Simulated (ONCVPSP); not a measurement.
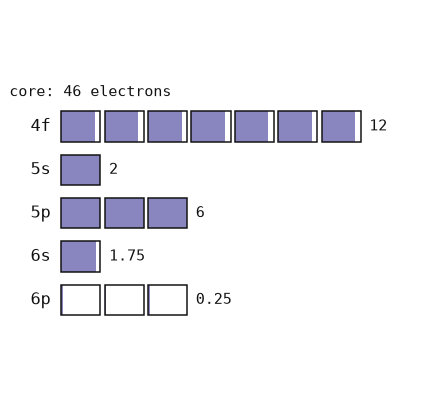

The valence shells of the reference configuration: a box for each of the 2l + 1 orbitals, shaded by the share of the shell that is filled, with the electron count at the right.

## Run report: Er, pseudopotential generation (part 1 of 2)

- system: erbium (Er, Z = 68), core [Kr] 4d10, reference valence 4f12 5s2 5p6 6s1.75 6p0.25, valence charge 22.
- method: ONCV potential, PW91, fully relativistic, made with ONCVPSP 4.0.1

**The input**
```
# ATOM AND REFERENCE CONFIGURATION
# atsym  z   nc   nv     iexc    psfile
  Er 68.00    9    5  -109134      upf
#
#   n    l    f
    1    0    2.00
    2    0    2.00
    2    1    6.00
    3    0    2.00
    3    1    6.00
    3    2   10.00
    4    0    2.00
    4    1    6.00
    4    2   10.00
    4    3   12.00
    5    0    2.00
    5    1    6.00
    6    0    1.75
    6    1    0.25
#
# PSEUDOPOTENTIAL AND OPTIMIZATION
# lmax
    3
#
#   l,   rc,      ep,       ncon, nbas, qcut
    0    2.25    0.00    3    7    6.90
    1    2.55    0.00    3    7    5.30
    2    2.25    0.41    3    7    4.60
    3    0.95    0.00    4    8   16.40
#
# LOCAL POTENTIAL
# lloc, lpopt,  rc(5),   dvloc0
    4    5    0.60    3.00
#
# VANDERBILT-KLEINMAN-BYLANDER PROJECTORs
# l, nproj, debl
    0    3    1.80
    1    2    2.90
    2    2    0.50
    3    3    2.10
#
# MODEL CORE CHARGE
# icmod, fcfact, rcfact
    2    0.60    0.65
#
# LOG DERIVATIVE ANALYSIS
# epsh1, epsh2, depsh
   -3.00    5.00    0.02
#
# OUTPUT GRID
# rlmax, drl
    6.00    0.01
#
# TEST CONFIGURATIONS
# ncnf
    4
# nvcnf
#   n    l    f
    5
    4    3   12.00
    5    0    2.00
    5    1    6.00
    6    0    2.00
    6    1    0.00
#
    5
    4    3   12.00
    5    0    2.00
    5    1    6.00
    6    0    1.00
    6    1    0.00
#
    5
    4    3   12.00
    5    0    2.00
    5    1    6.00
    6    0    0.00
    6    1    0.00
#
    5
    4    3   11.00
    5    0    2.00
    5    1    6.00
    6    0    2.00
    6    1    0.00
#
```

Command:
```bash
oncvpspr.x < Er.dat > Er.out
```

**The program's output (extracts)**
```
ONCVPSP  (Optimized Norm-Conservinng Vanderbilt PSeudopotential)
relativistic version 4.0.1

#   n    l    f        energy (Ha)
    1    0    2.00    -2.1062714D+03
    2    0    2.00    -3.5365400D+02
    2    1    6.00    -3.0313115D+02    -3.3683827D+02
    3    0    2.00    -7.9247131D+01
    3    1    6.00    -6.4792839D+01    -7.1872139D+01
    3    2   10.00    -5.0637563D+01    -5.2184601D+01
    4    0    2.00    -1.5641735D+01
    4    1    6.00    -1.1101595D+01    -1.2695349D+01
    4    2   10.00    -5.9649333D+00    -6.2544902D+00
    4    3   12.00    -1.1434480D-01    -1.5416289D-01
    5    0    2.00    -1.9194747D+00
    5    1    6.00    -9.2987448D-01    -1.1267157D+00
    6    0    1.75    -1.5080957D-01
    6    1    0.25    -4.7006895D-02    -5.5689653D-02

Reference configufation results
  iterations    59
  all-electron total energy (Ha)   -1.31011336D+04

Begin loop to  construct optimized pseudo wave functions
and semi-local pseudopoentials for all angular momenta

   Wellstate for l =  0  n =  8 kap= -1
     eigenvalue =   1.6492
     asymptotic potential =   2.1492
     half-point radius =  5.0714

Calculating optimized projector #   1

 for l=   0

    Fraction of norm inside rc  0.976267
    Optimizing pswf for qcut=   6.91 a_B^-1,  ecut=  23.85 Ha
    Residual kinetic energy error=  1.33D-08 Ha

    Energy error per electron        Cutoff
         Ha          eV             Ha
         0.01000     0.27211        9.55
         0.00100     0.02721       13.43
         0.00010     0.00272       16.40
         0.00001     0.00027       18.80

Calculating optimized projector #   2

 for l=   0

    Fraction of norm inside rc  0.078895
    Optimizing pswf for qcut=   6.91 a_B^-1,  ecut=  23.85 Ha
    Residual kinetic energy error=  1.21D-08 Ha

    Energy error per electron        Cutoff
         Ha          eV             Ha
         0.01000     0.27211        3.94
         0.00100     0.02721       11.32
         0.00010     0.00272       15.12
         0.00001     0.00027       18.02

Calculating optimized projector #   3

 for l=   0

    Fraction of norm inside rc  0.129952
    Optimizing pswf for qcut=   6.91 a_B^-1,  ecut=  23.85 Ha
    Residual kinetic energy error=  1.02D-07 Ha

    Energy error per electron        Cutoff
         Ha          eV             Ha
         0.01000     0.27211        9.85
         0.00100     0.02721       14.15
         0.00010     0.00272       17.41
         0.00001     0.00027       19.89

Calculating optimized projector #   1

 for l=   1

    Fraction of norm inside rc  0.948391
    Optimizing pswf for qcut=   5.30 a_B^-1,  ecut=  14.07 Ha
    Residual kinetic energy error=  3.17D-08 Ha

    Energy error per electron        Cutoff
         Ha          eV             Ha
         0.01000     0.27211        6.13
         0.00100     0.02721        8.18
         0.00010     0.00272        9.89
         0.00001     0.00027       11.22

Calculating optimized projector #   2

 for l=   1

    Fraction of norm inside rc  0.028928
    Optimizing pswf for qcut=   5.30 a_B^-1,  ecut=  14.07 Ha
    Residual kinetic energy error=  3.87D-08 Ha

    Energy error per electron        Cutoff
         Ha          eV             Ha
         0.01000     0.27211        3.46
         0.00100     0.02721        5.74
         0.00010     0.00272        7.62
         0.00001     0.00027        9.17

Calculating optimized projector #   1

 for l=   1

    Fraction of norm inside rc  0.969573
    Optimizing pswf for qcut=   5.30 a_B^-1,  ecut=  14.07 Ha
    Residual kinetic energy error=  1.94D-07 Ha

    Energy error per electron        Cutoff
         Ha          eV             Ha
         0.01000     0.27211        6.88
         0.00100     0.02721        8.96
         0.00010     0.00272       10.62
         0.00001     0.00027       12.05

Calculating optimized projector #   2

 for l=   1

    Fraction of norm inside rc  0.039208
    Optimizing pswf for qcut=   5.30 a_B^-1,  ecut=  14.07 Ha
    Residual kinetic energy error=  3.59D-08 Ha

    Energy error per electron        Cutoff
         Ha          eV             Ha
         0.01000     0.27211        4.20
         0.00100     0.02721        6.63
         0.00010     0.00272        8.72
         0.00001     0.00027       10.44

WARNING wellstate: moderately localized bound state found for n= 5 l=  2
WARNING scattering state with energy  0.05000000
WARNING will be used for the first projector

   Wellstate for l =  2  n =  6 kap= -3
     eigenvalue =   0.0500
     asymptotic potential =   0.5500
     half-point radius = 23.9117

   Wellstate for l =  2  n =  7 kap= -3
     eigenvalue =   0.5500
     asymptotic potential =   1.0500
     half-point radius =  8.8832

Calculating optimized projector #   1

 for l=   2

    Fraction of norm inside rc  0.066316
    Optimizing pswf for qcut=   4.60 a_B^-1,  ecut=  10.60 Ha
    Residual kinetic energy error=  1.23D-05 Ha

    Energy error per electron        Cutoff
         Ha          eV             Ha
         0.01000     0.27211        4.08
         0.00100     0.02721        6.66
         0.00010     0.00272        8.82
         0.00001     0.00027       11.64

Calculating optimized projector #   2

 for l=   2

    Fraction of norm inside rc  0.107938
    Optimizing pswf for qcut=   4.60 a_B^-1,  ecut=  10.60 Ha
    Residual kinetic energy error=  5.04D-05 Ha

    Energy error per electron        Cutoff
         Ha          eV             Ha
         0.01000     0.27211        5.71
         0.00100     0.02721        8.15
         0.00010     0.00272       10.08
         0.00001     0.00027       15.36

   Wellstate for l =  2  n =  5 kap=  2
     eigenvalue =   0.4100

   Wellstate for l =  2  n =  7 kap=  2
     eigenvalue =   0.4509

Calculating optimized projector #   1

 for l=   2

    Fraction of norm inside rc  0.322220
    Optimizing pswf for qcut=   4.60 a_B^-1,  ecut=  10.60 Ha
    Residual kinetic energy error=  6.75D-05 Ha

    Energy error per electron        Cutoff
         Ha          eV             Ha
         0.01000     0.27211        6.00
         0.00100     0.02721        8.29
         0.00010     0.00272       10.41
         0.00001     0.00027       32.04

Calculating optimized projector #   2

 for l=   2

    Fraction of norm inside rc  0.105144
    Optimizing pswf for qcut=   4.60 a_B^-1,  ecut=  10.60 Ha
    Residual kinetic energy error=  6.95D-05 Ha

    Energy error per electron        Cutoff
         Ha          eV             Ha
         0.01000     0.27211        5.92
         0.00100     0.02721        8.34
         0.00010     0.00272       10.43
         0.00001     0.00027       16.29

   Wellstate for l =  3  n =  5 kap= -4
     eigenvalue =   1.9857
     asymptotic potential =   2.4857
     half-point radius =  2.3256

   Wellstate for l =  3  n =  6 kap= -4
     eigenvalue =   4.0857
     asymptotic potential =   4.5857
     half-point radius =  2.5212

Calculating optimized projector #   1

 for l=   3

    Fraction of norm inside rc  0.704747
    Optimizing pswf for qcut=  16.39 a_B^-1,  ecut= 134.27 Ha
    Residual kinetic energy error=  3.13D-04 Ha

    Energy error per electron        Cutoff
         Ha          eV             Ha
         0.01000     0.27211      111.42
         0.00100     0.02721      125.74
         0.00010     0.00272      292.16

Calculating optimized projector #   2

 for l=   3

    Fraction of norm inside rc  0.093859
    Optimizing pswf for qcut=  16.39 a_B^-1,  ecut= 134.27 Ha
    Residual kinetic energy error=  1.51D-04 Ha

    Energy error per electron        Cutoff
         Ha          eV             Ha
         0.01000     0.27211      105.76
         0.00100     0.02721      122.54
         0.00010     0.00272      138.22
         0.00001     0.00027      244.60

Calculating optimized projector #   3

 for l=   3

    Fraction of norm inside rc  0.051961
    Optimizing pswf for qcut=  16.39 a_B^-1,  ecut= 134.27 Ha
    Residual kinetic energy error=  2.94D-04 Ha

    Energy error per electron        Cutoff
         Ha          eV             Ha
         0.01000     0.27211      108.26
         0.00100     0.02721      126.28
         0.00010     0.00272      143.51
         0.00001     0.00027      247.69

   Wellstate for l =  3  n =  5 kap=  3
     eigenvalue =   1.9458

   Wellstate for l =  3  n =  6 kap=  3
     eigenvalue =   4.0772

Calculating optimized projector #   1

 for l=   3

    Fraction of norm inside rc  0.719136
    Optimizing pswf for qcut=  16.39 a_B^-1,  ecut= 134.27 Ha
    Residual kinetic energy error=  2.93D-04 Ha

    Energy error per electron        Cutoff
         Ha          eV             Ha
         0.01000     0.27211      111.64
         0.00100     0.02721      125.39
         0.00010     0.00272      263.46

Calculating optimized projector #   2

 for l=   3

    Fraction of norm inside rc  0.091489
    Optimizing pswf for qcut=  16.39 a_B^-1,  ecut= 134.27 Ha
    Residual kinetic energy error=  1.54D-04 Ha

    Energy error per electron        Cutoff
         Ha          eV             Ha
         0.01000     0.27211      105.89
         0.00100     0.02721      122.65
         0.00010     0.00272      138.57
         0.00001     0.00027      245.70

Calculating optimized projector #   3

 for l=   3

    Fraction of norm inside rc  0.051746
    Optimizing pswf for qcut=  16.39 a_B^-1,  ecut= 134.27 Ha
    Residual kinetic energy error=  3.06D-04 Ha

    Energy error per electron        Cutoff
         Ha          eV             Ha
         0.01000     0.27211      108.54
         0.00100     0.02721      126.55
         0.00010     0.00272      143.84
         0.00001     0.00027      248.30

Construct Vanderbilt / Kleinmman-Bylander projectors

B matrix Hermiticity error, ll=  0  kap= -1
   1   2    1.5049D-04
   1   3    3.7093D-04
   2   3   -6.5694D-05

  Orthonormal projector coefficients  3.3461E+01  2.5801E+00  4.6896E-01

B matrix Hermiticity error, ll=  1  kap= -2
   1   2    3.7815D-05

  Orthonormal projector coefficients  1.7300E+01  5.2337E-01

B matrix Hermiticity error, ll=  1  kap=  1
   1   2    5.2954D-05

  Orthonormal projector coefficients  1.9339E+01  8.3495E-01

B matrix Hermiticity error, ll=  2  kap= -3
   1   2    8.8299D-06

  Orthonormal projector coefficients  1.5686E+01  1.6217E+00

B matrix Hermiticity error, ll=  2  kap=  2
   1   2   -2.2273D-05

  Orthonormal projector coefficients  3.3103E+01  2.5131E+00

B matrix Hermiticity error, ll=  3  kap= -4
   1   2    6.4562D-04
   1   3   -9.7751D-04
   2   3    2.2927D-04

  Orthonormal projector coefficients -6.5348E+02 -1.5804E+01 -7.8833E+00

B matrix Hermiticity error, ll=  3  kap=  3
   1   2    6.6020D-04
   1   3   -9.9791D-04
   2   3    2.2819D-04

  Orthonormal projector coefficients -5.1644E+02 -1.5964E+01 -7.9816E+00

 Orthonormal scalar projector coefficients, l =  1
  1.7950E+01  6.3303E-01  2.4113E-02  1.0780E-04

 Orthonormal spin-orbit projector coefficients, l =  1
 -1.9779E+00  3.3919E-01  7.3975E-02 -2.3805E-03

 Orthonormal scalar projector coefficients, l =  2
  2.2445E+01  2.1742E+00  1.1241E-02  2.3421E-04

 Orthonormal spin-orbit projector coefficients, l =  2
 -7.3726E+00  4.6168E-02  1.4521E-02 -1.1554E-02

 Orthonormal scalar projector coefficients, l =  3
 -5.9471E+02 -1.5878E+01 -7.9292E+00 -2.6611E-02 -5.5990E-05 -4.1844E-06

 Orthonormal spin-orbit projector coefficients, l =  3
 -3.9334E+01  1.9448E-01  3.9664E-02  2.5400E-02 -6.0332E-03 -3.7184E-04

Model core correction analysis
  based on d2Exc/dn_idn_j

d2excae - all-electron derivatives

   -1.691012D-02   -9.608593D-03   -7.163979D-03   -1.055075D-03
   -3.841884D-04
   -9.608527D-03   -1.967682D-02   -1.691568D-02   -1.154021D-03
   -4.896076D-04
   -7.163927D-03   -1.691568D-02   -1.707527D-02   -2.335171D-03
   -6.310531D-04
   -1.054911D-03   -1.153850D-03   -2.334637D-03   -2.533648D-02
   -1.903334D-02
   -3.839991D-04   -4.895896D-04   -6.308568D-04   -1.903650D-02
   -2.406854D-02

d2excps - pseudofunction derivatives with no core correction

   -3.831104D-02   -1.877178D-02   -1.250454D-02   -1.750867D-03
   -6.099694D-04
   -1.877185D-02   -2.392035D-02   -2.186741D-02   -1.366288D-03
   -6.031119D-04
   -1.250445D-02   -2.186733D-02   -2.258960D-02   -2.895475D-03
   -7.409472D-04
   -1.750618D-03   -1.365850D-03   -2.894606D-03   -2.837805D-02
   -2.079178D-02
   -6.098398D-04   -6.030896D-04   -7.406699D-04   -2.082228D-02
   -2.533718D-02

rms 2nd derivative error    5.654753E-03

amplitude prefactor, scale prefactor
   10.8331    1.1837

d2excps - pseudofunction derivatives with core correction

   -2.329108D-02   -1.408909D-02   -1.040332D-02   -1.385000D-03
   -5.065535D-04
   -1.408897D-02   -2.204424D-02   -2.042775D-02   -1.236211D-03
   -5.366226D-04
   -1.040317D-02   -2.042766D-02   -2.170128D-02   -2.796451D-03
   -7.006853D-04
   -1.384736D-03   -1.235850D-03   -2.795580D-03   -2.836833D-02
   -2.078704D-02
   -5.064201D-04   -5.365980D-04   -7.004065D-04   -2.081753D-02
   -2.533530D-02

rms 2nd derivative error    2.617404E-03

Pseudoatom total energy -192.808611

Diagnostic tests using Vanderbilt-Kleinman-Bylander pseudopotentials
  relativistic with J = L +/- 1/2 projectors

   l  kap   rcore       rmatch      e in        delta e    norm test   slope test

   0  -1   2.2562976   2.3248036  -1.9194747   0.0000006   1.0001599   1.0001478
   0  -1   2.2562976   2.3248036  -0.1508096   0.0000014   1.0000242   1.0000137
   0  -1   2.2562976   2.3248036   1.6491904   0.0000148   1.0002094   1.0002094

   1  -2   2.5583147   2.6359907  -0.9298745  -0.0000006   1.0000986   1.0000980
   1   1   2.5583147   2.6359907  -1.1267157  -0.0000007   1.0001086   1.0001024
   1  -2   2.5583147   2.6359907  -0.0470069   0.0000006   1.0000225   1.0000113
   1   1   2.5583147   2.6359907  -0.0556897   0.0000015   1.0000295   1.0000175

   2  -3   2.2562976   2.3248036   0.0500000  -0.0000335   1.0000692   1.0000692
   2   2   2.2562976   2.3248036  -0.0491297  -0.0000379   1.0000631   1.0000631
   2  -3   2.2562976   2.3248036   0.5500000  -0.0000223   1.0001191   1.0001191
   2   2   2.2562976   2.3248036   0.5454349  -0.0000211   1.0001156   1.0001156

   3  -4   0.9534263   0.9823744  -0.1143448   0.0001015   1.0003967   1.0005519
   3   3   0.9534263   0.9823744  -0.1541629   0.0002570   1.0004507   1.0003344
   3  -4   0.9534263   0.9823744   1.9856552   0.0000445   1.0007326   1.0007326
   3   3   0.9534263   0.9823744   1.9771596   0.0000466   1.0007393   1.0007393
   3  -4   0.9534263   0.9823744   4.0856552   0.0001477   1.0007796   1.0007796
   3   3   0.9534263   0.9823744   4.0796168   0.0001994   1.0007652   1.0007652

Diagnostic tests using Vanderbilt-Kleinman-Bylander pseudopotentials
  relativistic with scalar and spin-orbit non-local projectors

   l  kap   rcore       rmatch      e in        delta e    norm test   slope test

   0  -1   2.2562976   2.3248036  -1.9194747   0.0000006   1.0001599   1.0001478
   0  -1   2.2562976   2.3248036  -0.1508096   0.0000014   1.0000242   1.0000137
   0  -1   2.2562976   2.3248036   1.6491904   0.0000148   1.0002094   1.0002094

   1  -2   2.5583147   2.6359907  -0.9298745  -0.0000026   1.0000951   1.0000929
   1   1   2.5583147   2.6359907  -1.1267157  -0.0000020   1.0001047   1.0000978
   1  -2   2.5583147   2.6359907  -0.0470069   0.0000005   1.0000194   1.0000115
   1   1   2.5583147   2.6359907  -0.0556897   0.0000012   1.0000235   1.0000189

   2  -3   2.2562976   2.3248036   0.0500000  -0.0030807   1.0006577   1.0006577
   2   2   2.2562976   2.3248036  -0.0491297  -0.0030029   1.0006650   1.0006650
   2  -3   2.2562976   2.3248036   0.5500000  -0.0035086   1.0003228   1.0003228
   2   2   2.2562976   2.3248036   0.5454349  -0.0034927   1.0002399   1.0002399

   3  -4   0.9534263   0.9823744  -0.1143448  -0.0083363   1.0007908   0.9937308
   3   3   0.9534263   0.9823744  -0.1541629   0.0123977   0.9997590   1.0095347
   3  -4   0.9534263   0.9823744   1.9856552  -0.0129989   1.0004841   1.0004841
   3   3   0.9534263   0.9823744   1.9771596   0.0178929   1.0012750   1.0012750
   3  -4   0.9534263   0.9823744   4.0856552  -0.0093931   0.9995533   0.9995533
   3   3   0.9534263   0.9823744   4.0796168   0.0126465   1.0025035   1.0025035

Ghost test for J = L + 1/2

 Testing for bound ghosts
   n   l    E NL Schr. Eq   E Basis Diag.   E Cutoff

       0                      -26.941406     52.08  WARNING - GHOST(-)
   1   0       -1.919474       -1.919435     52.08
   2   0       -0.150808       -0.128426     52.08

       1                      -12.352390     34.35  WARNING - GHOST(-)
   2   1       -0.929875       -0.929695     34.35
   3   1       -0.047006       -0.003343     34.35

   3   2       -0.042888       -0.026354     50.50

       3                     -407.237500    542.85  WARNING - GHOST(-)
   4   3       -0.114243       -0.100016    542.85

 Testing for highly-localized positive-energy ghosts
       l    <radius>/rc     E Basis Diag.   E Cutoff

       0        0.595253        8.081002     52.08  WARNING - GHOST(+)

       2        0.355251        4.557822     50.50  WARNING - GHOST(+)

       3        0.971888      118.704092    542.85  WARNING - GHOST(+)

       3        0.302440      251.821486    542.85  WARNING - GHOST(+)

Ghost test for J = L - 1/2

 Testing for bound ghosts
   n   l    E NL Schr. Eq   E Basis Diag.   E Cutoff

       0                      -26.941406     52.08  WARNING - GHOST(-)
   1   0       -1.919474       -1.919435     52.08
   2   0       -0.150808       -0.128426     52.08

       1                      -10.073702     34.35  WARNING - GHOST(-)
   2   1       -1.126716       -1.126464     34.35
   3   1       -0.055688       -0.020943     34.35

   3   2       -0.050149       -0.036168     50.50

       3                     -276.404423    542.85  WARNING - GHOST(-)
   4   3       -0.153906       -0.141489    542.85

 Testing for highly-localized positive-energy ghosts
       l    <radius>/rc     E Basis Diag.   E Cutoff

       0        0.595253        8.081002     52.08  WARNING - GHOST(+)

       2        0.962243        8.803448     50.50  WARNING - GHOST(+)

       3        0.924240      118.845784    542.85  WARNING - GHOST(+)

       3        0.322218      252.773595    542.85  WARNING - GHOST(+)

Test configuration 0
```

(Continued in part 2.) Outcome of the run: generated, with a ghost state.

Timing: the ONCVPSP run behind this took 17 s on one thread (processor not recorded).
